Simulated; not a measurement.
Geometry relaxation, with input and output: AlH9C3

The run: geometry relaxation of AlH9C3 (molecule in a box, 13 atoms in the cell). Method and program: DFT PBE+D3(BJ), scalar-relativistic, plane waves, PAW, no spin polarisation.

It belongs to a series of runs on one base structure; here: gas reference in a box.

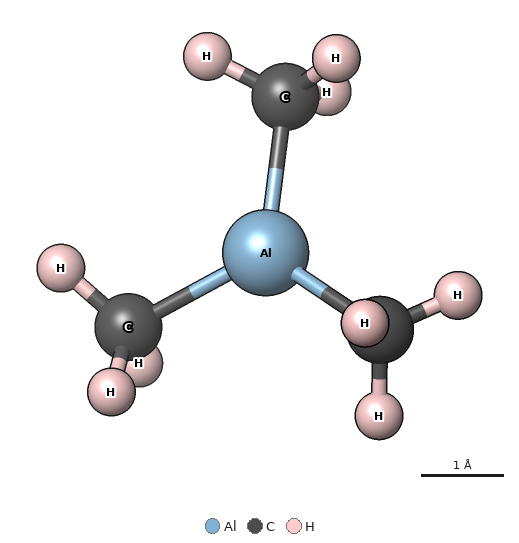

Fig. 1: The starting structure (ball-and-stick view of the molecule without its box, seen at a tilt). Bond lengths as drawn: Al–C 1.94 to 1.99 Å and C–H 1.07 to 1.12 Å.

Input file
```yaml
crystal:
  lattice:
    - [15.2837813597, 0.0, 0.0]
    - [0.0, 15.9248507347, 0.0]
    - [0.0, 0.0, 15.0]
  atoms:
    - { symbol: Al, position: [0.4876996393, 0.5003828684, 0.4998804147] }
    - { symbol: C, position: [0.614829622, 0.5013104526, 0.4986981701] }
    - { symbol: H, position: [0.6401414107, 0.4996654836, 0.5690630482] }
    - { symbol: H, position: [0.6389953364, 0.4460766778, 0.463992142] }
    - { symbol: H, position: [0.6388298924, 0.5568255578, 0.4673093775] }
    - { symbol: C, position: [0.4214698011, 0.6077881628, 0.4996472903] }
    - { symbol: H, position: [0.4115119219, 0.6284849039, 0.4309369518] }
    - { symbol: H, position: [0.3601571245, 0.5998087332, 0.5337968323] }
    - { symbol: H, position: [0.4610459567, 0.654627846, 0.535555042] }
    - { symbol: C, position: [0.4215771841, 0.3934693817, 0.5005860995] }
    - { symbol: H, position: [0.4086751017, 0.3744692483, 0.4312173453] }
    - { symbol: H, position: [0.4610175798, 0.345372154, 0.5332469547] }
    - { symbol: H, position: [0.3598585893, 0.4018523725, 0.5369453042] }
  symmetry: { detect: false }
basis:
  ecutwfc: 420
kpoints:
  mp_grid: { grid: [1, 1, 1] }
hamiltonian:
  xc: pbe
  dispersion: d3bj
scf:
  occupations: { method: gaussian, width: 0.005 }
output:
  forces: true
  eigenvalues: true
relax:
  adjacent_minimum: "off"
  f_tol: 0.01
  max_steps: 120
```

Hardware: 4 threads of Arm Neoverse V1, 112 GiB of memory available, shared host.

Run as:
```bash
dft run input.yaml --threads 4 --pin off --max-ram 11264MiB --backend cpu --events-out ev --progress --plain --runs-dir out
```

The program's output
```
Engine: dft, aarch64-unknown-linux-gnu
Pseudopotentials: kind: paw
Pseudopotential: Al, paw, valence charge 3, recommended cutoff 420 eV (normal), Al.paw
Pseudopotential: C, paw, valence charge 4, recommended cutoff 420 eV (normal), C.paw
Pseudopotential: H, paw, valence charge 1, recommended cutoff 420 eV (normal), H.paw
Functional definition: PBE
  parameter kappa = 0.804
  parameter beta = 0.06672455060314922
  exchange = pbe_x(kappa = kappa, mu = beta*pi^2/3)
  correlation = pbe_c(beta = beta)
Crystal: 13 atoms, lattice volume = 3650.879 Å³
Basis set: ecut = 420 eV, 71405 PW (Γ), exchange–correlation on 216×216×216 points (8 copies of the dense FFT grid, shifted against one another)
Bands: 25, of which v1, the nominal top of the filled ones, is band 12 counted from 1 (11 counted from 0)
Symmetry: 1 space group operations
k-points: 1
Non-local potential: Al, projectors of the file, l = 0: 2, l = 1: 2, l = 2: 1
Non-local potential: C, projectors of the file, l = 0: 2, l = 1: 2, l = 2: 1
Non-local potential: H, projectors of the file, l = 0: 2, l = 1: 1
PAW form: soft (Blöchl's): semilocal exchange-correlation on the pseudo side does not see the compensation charge
PAW one-centre angular grid: Al, 110 points (default); XC on 64 Gauss nodes
PAW one-centre angular grid: C, 110 points (default); XC on 64 Gauss nodes
PAW one-centre angular grid: H, 110 points (default); XC on 64 Gauss nodes
Initial density: superposition of atomic densities (neutral atoms: chi_scale 0, normalization atom), corrected by the library's trained network
Initial wavefunctions: pseudopotential atomic-orbital guess
Functional: x = pbe(κ = 0.804, μ = 0.2195149727645171), c = pbe(β = 0.06672455060314922)
SCF iter   1: F=—  HF=-1434.951313 eV  |F-HF|=—  |Δ(HF+E_count)|=         —  Δρ=8.81e-4  dr2=6.72e-2  ethr=1.77e-3  ⟨swp⟩=10.0  Hψ=196  notcnv=0  defer=1
preconditioner: auto → Resta (q_TF=auto, 1.181 Å⁻¹)  ε∞=1.1  [insulator: Δε(μ)=4.915 eV  Ē_g=8.893 eV  σ=0.005 eV  W_gap=1.00  n_scr=92 (ndim 8)  ℏωp=2.6 eV  f_vac=0.871  D(μ)=0.00/eV (n_scr^D=0)  ε∞_Penn≈1.1  vacuum switching on, ρ_ref=5.7e-3 e/Å³]
SCF iter   2: F=—  HF=-1434.947288 eV  |F-HF|=—  |Δ(HF+E_count)|=   4.02e-3  Δρ=3.97e-4  dr2=9.71e-3  ethr=2.80e-4  ⟨swp⟩=3.0  Hψ=52  notcnv=0  defer=5
SCF iter   3: F=—  HF=-1434.953136 eV  |F-HF|=—  |Δ(HF+E_count)|=   5.85e-3  Δρ=1.19e-4  dr2=1.40e-3  ethr=4.05e-5  ⟨swp⟩=5.0  Hψ=49  notcnv=0  defer=5
SCF iter   4: F=—  HF=-1434.956166 eV  |F-HF|=—  |Δ(HF+E_count)|=   3.03e-3  Δρ=2.75e-5  dr2=2.55e-5  ethr=5.81e-6  ⟨swp⟩=8.0  Hψ=73  notcnv=0  defer=5
iter 5 did not close the SCF: its close was put off for the readings that it lacked (scf_convergence_deferred on its scf_iter line)
SCF iter   5: F=-1434.956232 eV  HF=-1434.956232 eV  |F-HF|=3.95e-7  |Δ(HF+E_count)|=   6.63e-5  Δρ=5.20e-6  dr2=1.32e-6  ethr=1.06e-7  ⟨swp⟩=8.0  Hψ=69  notcnv=0  defer=5
iter 6 did not close the SCF: its close was put off until two iterations running show no level that it waits for move by more than its bar (scf_convergence_deferred on its scf_iter line)
SCF iter   6: F=-1434.956233 eV  HF=-1434.956233 eV  |F-HF|=8.05e-8  |Δ(HF+E_count)|=   8.62e-7  Δρ=2.46e-6  dr2=2.64e-7  ethr=5.51e-9  ⟨swp⟩=29.0  Hψ=259  notcnv=0
iter 7 did not close the SCF: its close was put off until two iterations running show no level that it waits for move by more than its bar (scf_convergence_deferred on its scf_iter line)
SCF iter   7: F=-1434.956233 eV  HF=-1434.956233 eV  |F-HF|=1.24e-7  |Δ(HF+E_count)|=   8.76e-8  Δρ=6.24e-7  dr2=7.81e-9  ethr=1.10e-9  ⟨swp⟩=8.0  Hψ=138  notcnv=0
SCF iter   8: F=-1434.956233 eV  HF=-1434.956233 eV  |F-HF|=1.04e-8  |Δ(HF+E_count)|=   1.16e-7  Δρ=1.56e-7  dr2=5.82e-10  ethr=3.25e-11  ⟨swp⟩=8.0  Hψ=139  notcnv=0
SCF 1 converged in 8 iterations: F = -1434.956233 eV  dr2 = 5.82e-10
  greatest PAW one-centre occupation: 0.652 electrons in one spin orbital (limit 2), on the C atom at site 1 (counted from 0), in its partial waves of l = 0
relax step   1: F+E_penalty+E_count = -1434.95623323 eV  Δ(F+E_penalty+E_count) = +0.000e0 eV  max|allowed force component| = 1.164e0 eV/Å  Δτ_max = 0.0000 Å  (8 SCF iters, dr2 threshold 2.50e-6 eV, accepted)
Initial density: handed on by an earlier stage of this run
Initial wavefunctions: those handed on with the density
iter 1 solved again at ethr=1.28e-4 eV; its pass at ethr=3.10e-3 eV (dr2=3.07e-2 eV) is discarded
SCF iter   1: F=—  HF=-1435.044426 eV  |F-HF|=—  |Δ(HF+E_count)|=         —  Δρ=1.28e-3  dr2=3.26e-2  ethr=1.28e-4  ⟨swp⟩=3.0  Hψ=106  notcnv=0  defer=5
preconditioner: auto → Resta (q_TF=auto, 1.181 Å⁻¹)  ε∞=1.1  [insulator: Δε(μ)=4.965 eV  Ē_g=10.679 eV  σ=0.005 eV  W_gap=1.00  n_scr=92 (ndim 8)  ℏωp=3.0 eV  f_vac=0.921  D(μ)=0.00/eV (n_scr^D=0)  ε∞_Penn≈1.1  vacuum switching on, ρ_ref=8.3e-3 e/Å³]
SCF iter   2: F=—  HF=-1435.039638 eV  |F-HF|=—  |Δ(HF+E_count)|=   4.79e-3  Δρ=5.48e-4  dr2=4.43e-3  ethr=1.28e-4  ⟨swp⟩=2.0  Hψ=36  notcnv=0  defer=5
SCF iter   3: F=—  HF=-1435.040161 eV  |F-HF|=—  |Δ(HF+E_count)|=   5.23e-4  Δρ=2.13e-4  dr2=7.73e-4  ethr=1.85e-5  ⟨swp⟩=5.0  Hψ=52  notcnv=0  defer=5
SCF iter   4: F=—  HF=-1435.040287 eV  |F-HF|=—  |Δ(HF+E_count)|=   1.26e-4  Δρ=4.24e-5  dr2=3.94e-5  ethr=3.22e-6  ⟨swp⟩=5.0  Hψ=60  notcnv=0  defer=5
SCF iter   5: F=-1435.040297 eV  HF=-1435.040297 eV  |F-HF|=1.21e-7  |Δ(HF+E_count)|=   9.76e-6  Δρ=1.11e-5  dr2=3.42e-6  ethr=1.64e-7  ⟨swp⟩=21.0  Hψ=221  notcnv=0
SCF 2 converged in 5 iterations: F = -1435.040297 eV  dr2 = 3.42e-6
  greatest PAW one-centre occupation: 0.650 electrons in one spin orbital (limit 2), on the C atom at site 1 (counted from 0), in its partial waves of l = 0
relax step   2: F+E_penalty+E_count = -1435.04029732 eV  Δ(F+E_penalty+E_count) = -8.406e-2 eV  max|allowed force component| = 4.463e-1 eV/Å  Δτ_max = 0.0554 Å  (5 SCF iters, dr2 threshold 8.47e-5 eV, accepted)
SCF iter   1: F=—  HF=-1435.053585 eV  |F-HF|=—  |Δ(HF+E_count)|=         —  Δρ=6.31e-4  dr2=9.70e-3  ethr=2.69e-4  ⟨swp⟩=5.0  Hψ=70  notcnv=0  defer=5
preconditioner: auto → Resta (q_TF=auto, 1.181 Å⁻¹)  ε∞=1.1  [insulator: Δε(μ)=5.085 eV  Ē_g=10.706 eV  σ=0.005 eV  W_gap=1.00  n_scr=92 (ndim 8)  ℏωp=3.0 eV  f_vac=0.921  D(μ)=0.00/eV (n_scr^D=0)  ε∞_Penn≈1.1  vacuum switching on, ρ_ref=8.3e-3 e/Å³]
SCF iter   2: F=—  HF=-1435.051331 eV  |F-HF|=—  |Δ(HF+E_count)|=   2.25e-3  Δρ=2.55e-4  dr2=1.01e-3  ethr=4.04e-5  ⟨swp⟩=3.0  Hψ=56  notcnv=0  defer=5
SCF iter   3: F=—  HF=-1435.051427 eV  |F-HF|=—  |Δ(HF+E_count)|=   9.54e-5  Δρ=1.02e-4  dr2=2.16e-4  ethr=4.19e-6  ⟨swp⟩=5.0  Hψ=49  notcnv=0  defer=5
SCF iter   4: F=—  HF=-1435.051432 eV  |F-HF|=—  |Δ(HF+E_count)|=   4.63e-6  Δρ=2.99e-5  dr2=1.61e-5  ethr=8.99e-7  ⟨swp⟩=5.0  Hψ=54  notcnv=0  defer=5
SCF iter   5: F=-1435.051439 eV  HF=-1435.051438 eV  |F-HF|=3.66e-7  |Δ(HF+E_count)|=   6.82e-6  Δρ=4.97e-6  dr2=5.42e-7  ethr=5.19e-8  ⟨swp⟩=24.0  Hψ=222  notcnv=0
SCF 3 converged in 5 iterations: F = -1435.051439 eV  dr2 = 5.42e-7
  greatest PAW one-centre occupation: 0.649 electrons in one spin orbital (limit 2), on the C atom at site 9 (counted from 0), in its partial waves of l = 0
relax step   3: F+E_penalty+E_count = -1435.05143870 eV  Δ(F+E_penalty+E_count) = -1.114e-2 eV  max|allowed force component| = 2.316e-2 eV/Å  Δτ_max = 0.0251 Å  (5 SCF iters, dr2 threshold 1.25e-5 eV, accepted)
SCF iter   1: F=—  HF=-1435.051786 eV  |F-HF|=—  |Δ(HF+E_count)|=         —  Δρ=2.26e-4  dr2=1.16e-3  ethr=6.05e-5  ⟨swp⟩=4.0  Hψ=71  notcnv=0  defer=5
preconditioner: auto → Resta (q_TF=auto, 1.181 Å⁻¹)  ε∞=1.1  [insulator: Δε(μ)=5.092 eV  Ē_g=10.724 eV  σ=0.005 eV  W_gap=1.00  n_scr=92 (ndim 8)  ℏωp=3.0 eV  f_vac=0.921  D(μ)=0.00/eV (n_scr^D=0)  ε∞_Penn≈1.1  vacuum switching on, ρ_ref=8.3e-3 e/Å³]
SCF iter   2: F=—  HF=-1435.051545 eV  |F-HF|=—  |Δ(HF+E_count)|=   2.41e-4  Δρ=9.73e-5  dr2=1.33e-4  ethr=4.85e-6  ⟨swp⟩=3.0  Hψ=57  notcnv=0  defer=5
SCF iter   3: F=—  HF=-1435.051574 eV  |F-HF|=—  |Δ(HF+E_count)|=   2.97e-5  Δρ=3.36e-5  dr2=2.39e-5  ethr=5.55e-7  ⟨swp⟩=4.0  Hψ=43  notcnv=0  defer=5
SCF iter   4: F=—  HF=-1435.051721 eV  |F-HF|=—  |Δ(HF+E_count)|=   1.47e-4  Δρ=1.03e-5  dr2=2.85e-6  ethr=9.97e-8  ⟨swp⟩=2.0  Hψ=40  notcnv=0  defer=5
SCF iter   5: F=-1435.051722 eV  HF=-1435.051722 eV  |F-HF|=7.29e-8  |Δ(HF+E_count)|=   7.18e-7  Δρ=1.48e-6  dr2=5.97e-8  ethr=4.17e-10  ⟨swp⟩=21.0  Hψ=214  notcnv=0
SCF 4 converged in 5 iterations: F = -1435.051722 eV  dr2 = 5.97e-8
  greatest PAW one-centre occupation: 0.649 electrons in one spin orbital (limit 2), on the C atom at site 1 (counted from 0), in its partial waves of l = 0
relax step   4: F+E_penalty+E_count = -1435.05172217 eV  Δ(F+E_penalty+E_count) = -2.835e-4 eV  max|allowed force component| = 8.406e-3 eV/Å  Δτ_max = 0.0088 Å  (5 SCF iters, accepted)
```

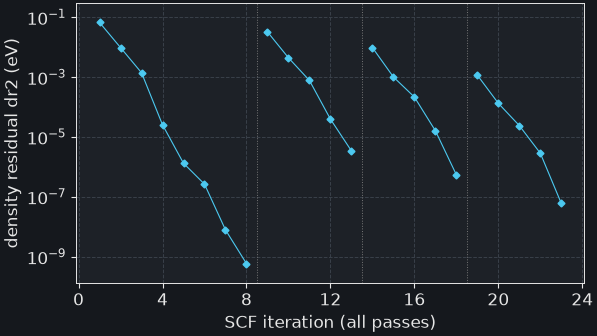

Fig. 2: Convergence of the self-consistent field: density residual dr2 against the SCF iteration. The dotted lines part the SCF passes of the relaxation: geometry steps, rejected trials and re-solves on a re-selected basis. The passes take 8, 5, 5 and 5 iterations.

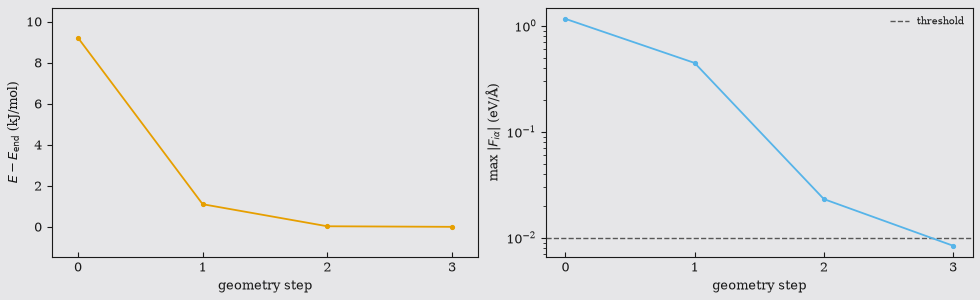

Fig. 3: Progress of the relaxation, step by step (the first geometry is step 0 here and step 1 in the log).

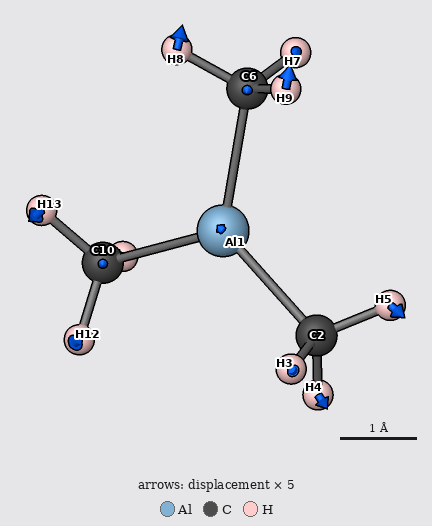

Fig. 4: The starting structure with the displacements as blue arrows, magnified 5 times (ball-and-stick view of the molecule without its box, seen at a tilt). The two geometries are laid on each other by the best rigid fit. H8 moves most after the best rigid fit: 0.071 Å. Largest moves by element: H 0.071 Å, Al 0.026 Å, C 0.024 Å. Among the contacts that change: C2–H5 1.067 → 1.099 Å, C6–H8 1.075 → 1.099 Å, Al1–C2 1.943 → 1.966 Å, Al1–C6 1.988 → 1.966 Å. Among the angles that change: Al1–C6–H9 107.6° → 112.5°, H7–C6–H8 111.3° → 106.5°, H11–C10–H13 110.4° → 106.4°. Over 3 geometry steps the energy falls by 9.21 kJ/mol. Largest force component: 1.2 eV/Å at the start, 0.0084 eV/Å at the end. (Atoms are counted from 1 in the order of the input.)

```
SCF converged after 5 iterations
Free energy (F): -1435.051722 eV
Harris-Foulkes:  -1435.051722 eV  (|F-HF|=7.29e-8)
Internal energy: -1435.051722 eV  (E = F + TS)
E sigma→0 (E₀):  -1435.051722 eV
Fermi energy:    -3.564519 eV
--- Per-component energies (eV) ---
  E_band       = -248.280758
  E_kinetic    = 418.187463
  E_local      = -2973.461833  (includes V_loc(G=0)·N_el)
  E_nonlocal   = 107.080545
  E_hartree    = 1270.686897
  E_xc         = -264.286415
  E_vxc        = -310.647106  (∫ρ·V_xc dr)
  E_paw        = -770.896996  (= ΣΔE_a)
  E_vpaw       = -30.800145  (= ΣTr[D̂ρ^β])
  E_aug_tail   = -0.012160  (compensation charges beyond the density's cutoff)
  E_ewald      = 777.863041
  E_disp       = -0.212265  (pairwise vdW)
  E_smearing   = -0.000000  (= −TS)
  E_closure    = -0.000000  (closes the sum)
  Σ components = -1435.051722   (vs F -1435.051722, Δ=0.00e0)
--- Forces (eV/Å), atoms counted from 1 ---
  atom   1  Al     0.00841209    -0.00132952    -0.00652107
  atom   2  C      0.00230000    -0.00079345    -0.00184127
  atom   3  H      0.00381620    -0.00036629     0.00105881
  atom   4  H     -0.00150209    -0.00122652     0.00140205
  atom   5  H     -0.00271782     0.00140353     0.00101595
  atom   6  C     -0.00827210     0.00335172     0.00248702
  atom   7  H      0.00348687    -0.00600755    -0.00018637
  atom   8  H     -0.00128875     0.00468640     0.00018440
  atom   9  H      0.00040059    -0.00351662     0.00045062
  atom  10  C     -0.00642113     0.00314766    -0.00164535
  atom  11  H      0.00146954     0.00430070     0.00081118
  atom  12  H      0.00258407     0.00199187     0.00211704
  atom  13  H     -0.00218591    -0.00564706     0.00061688
  max |Σ_I F_I| component: 8.16e-5 eV/Å
--- Band table (eV) ---
  k-point 0: bands = ["-16.4426", "-16.0959", "-16.0933", "-9.2604", "-9.2376", "-9.2320", "-9.0059", "-8.9954", "-8.8237", "-8.7260", "-6.1171", "-6.1105", "-1.0185", "-0.7703", "0.1307", "0.1475", "0.2815", "0.4546", "0.5415", "0.5754", "0.8892", "0.9408", "0.9538", "0.9850", "0.9984"]
--- Relaxed structure (4 steps of the walk, 4 accepted, 0 SCFs on fresh bases) ---
  F+E_penalty+E_count = -1435.05172217 eV   max|allowed force component| = 8.406e-3 eV/Å
  atoms:
    - { symbol: Al, position: [0.48643690167688314, 0.5007725199663439, 0.5009131642279507] }
    - { symbol: C, position: [0.6150527137560728, 0.5007458722182289, 0.49844650216503306] }
    - { symbol: H, position: [0.6407833973350456, 0.4987682913547822, 0.5671270303018899] }
    - { symbol: H, position: [0.6421937455886908, 0.44562817692416035, 0.4640126392390534] }
    - { symbol: H, position: [0.6425424692992374, 0.5574180292946872, 0.4673370788890587] }
    - { symbol: C, position: [0.42237031075625725, 0.6078378010202036, 0.5009568614657895] }
    - { symbol: H, position: [0.41171710770068365, 0.6296225622463519, 0.4319985780535798] }
    - { symbol: H, position: [0.35735313795200513, 0.6028372886723297, 0.531851165749183] }
    - { symbol: H, position: [0.45852631947681693, 0.6582357151282999, 0.534970381327536] }
    - { symbol: C, position: [0.42229152952397475, 0.39374001407850884, 0.5017539466994996] }
    - { symbol: H, position: [0.40738181384429223, 0.37400840812470126, 0.432913138674141] }
    - { symbol: H, position: [0.4599837992548765, 0.34228752411295404, 0.5319902995835085] }
    - { symbol: H, position: [0.35917591373516283, 0.39823163945844664, 0.5366041862237765] }
```

Trajectory as extended XYZ (Å, eV, eV/Å), 4 frames, from step=1 to step=4
```
13
Lattice="15.2838 0.0000 0.0000 0.0000 15.9249 0.0000 0.0000 0.0000 15.0000" Properties=species:S:1:pos:R:3:forces:R:3 step=1 energy=-1434.95623
Al    7.4539    7.9685    7.4982   -0.6197   0.0996  -0.0140
C     9.3969    7.9833    7.4805   -0.2973  -0.6060   1.1640
H     9.7838    7.9571    8.5359   -0.1333  -0.0014  -0.6660
H     9.7663    7.1037    6.9599    0.3120  -0.2862  -0.1191
H     9.7637    8.8674    7.0096    0.5265   0.8681  -0.4314
C     6.4417    9.6789    7.4947    1.1597  -0.4796   0.1130
H     6.2895   10.0085    6.4641   -0.1635   0.2115  -0.1139
H     5.5046    9.5519    8.0070   -0.7505   0.0607   0.1832
H     7.0465   10.4249    8.0333   -0.1296   0.1439  -0.1456
C     6.4433    6.2659    7.5088    0.3040   0.6139   0.0091
H     6.2461    5.9634    6.4683   -0.1270  -0.1252   0.1196
H     7.0461    5.5000    7.9987    0.0030  -0.3400   0.0298
H     5.5000    6.3994    8.0542   -0.0843  -0.1594  -0.1287
13
Lattice="15.2838 0.0000 0.0000 0.0000 15.9249 0.0000 0.0000 0.0000 15.0000" Properties=species:S:1:pos:R:3:forces:R:3 step=2 energy=-1435.04030
Al    7.4398    7.9733    7.5028   -0.2352   0.0323  -0.0007
C     9.3983    7.9777    7.4757   -0.1082  -0.1917   0.3406
H     9.7850    7.9478    8.5141   -0.0347   0.0146  -0.1652
H     9.8019    7.0958    6.9660    0.0928  -0.0687  -0.0591
H     9.8024    8.8751    7.0098    0.1747   0.2436  -0.1331
C     6.4497    9.6898    7.5053    0.4464  -0.2584   0.1473
H     6.2896   10.0351    6.4764   -0.0877   0.0774  -0.1020
H     5.4788    9.5911    7.9941   -0.2497   0.0402   0.0218
H     7.0213   10.4737    8.0266   -0.0426   0.0024  -0.0563
C     6.4534    6.2592    7.5186    0.1323   0.2802   0.0594
H     6.2337    5.9447    6.4871   -0.0467  -0.0480  -0.0193
H     7.0327    5.4546    7.9889    0.0095  -0.0675  -0.0015
H     5.4958    6.3552    8.0478   -0.0504  -0.0560  -0.0321
13
Lattice="15.2838 0.0000 0.0000 0.0000 15.9249 0.0000 0.0000 0.0000 15.0000" Properties=species:S:1:pos:R:3:forces:R:3 step=3 energy=-1435.05144
Al    7.4387    7.9743    7.5070   -0.0221   0.0047   0.0231
C     9.4042    7.9740    7.4764    0.0069   0.0055  -0.0181
H     9.7952    7.9428    8.5074    0.0001  -0.0033   0.0004
H     9.8195    7.0964    6.9601    0.0007  -0.0017   0.0056
H     9.8261    8.8761    7.0101   -0.0055  -0.0017   0.0035
C     6.4532    9.6750    7.5137   -0.0194   0.0194  -0.0116
H     6.2860   10.0264    6.4813    0.0167  -0.0019   0.0077
H     5.4596    9.5942    7.9783    0.0186  -0.0088   0.0030
H     7.0068   10.4748    8.0270   -0.0025   0.0128  -0.0048
C     6.4530    6.2742    7.5262   -0.0094  -0.0014  -0.0073
H     6.2255    5.9581    6.4942    0.0062  -0.0105   0.0015
H     7.0274    5.4567    7.9848   -0.0011  -0.0144  -0.0047
H     5.4872    6.3499    8.0467    0.0108   0.0010   0.0008
13
Lattice="15.2838 0.0000 0.0000 0.0000 15.9249 0.0000 0.0000 0.0000 15.0000" Properties=species:S:1:pos:R:3:forces:R:3 step=4 energy=-1435.05172
Al    7.4346    7.9747    7.5137    0.0084  -0.0013  -0.0065
C     9.4003    7.9743    7.4767    0.0023  -0.0008  -0.0018
H     9.7936    7.9428    8.5069    0.0038  -0.0004   0.0011
H     9.8151    7.0966    6.9602   -0.0015  -0.0012   0.0014
H     9.8205    8.8768    7.0101   -0.0027   0.0014   0.0010
C     6.4554    9.6797    7.5144   -0.0083   0.0034   0.0025
H     6.2926   10.0266    6.4800    0.0035  -0.0060  -0.0002
H     5.4617    9.6001    7.9778   -0.0013   0.0047   0.0002
H     7.0080   10.4823    8.0246    0.0004  -0.0035   0.0005
C     6.4542    6.2703    7.5263   -0.0064   0.0031  -0.0016
H     6.2263    5.9560    6.4937    0.0015   0.0043   0.0008
H     7.0303    5.4509    7.9799    0.0026   0.0020   0.0021
H     5.4896    6.3418    8.0491   -0.0022  -0.0056   0.0006
```

Summary

- outcome: converged
- electrons treated: 24
- free energy: −1435.0517 eV
- Fermi energy: −3.565 eV
- gap on the k-point mesh: 5.09 eV
- final volume: 3650.88 Å³
- largest force (length of the vector) at the end: 0.011 eV/Å
- wall time: 21 s (CPU time 75 s)
- peak memory: 1.6 GiB
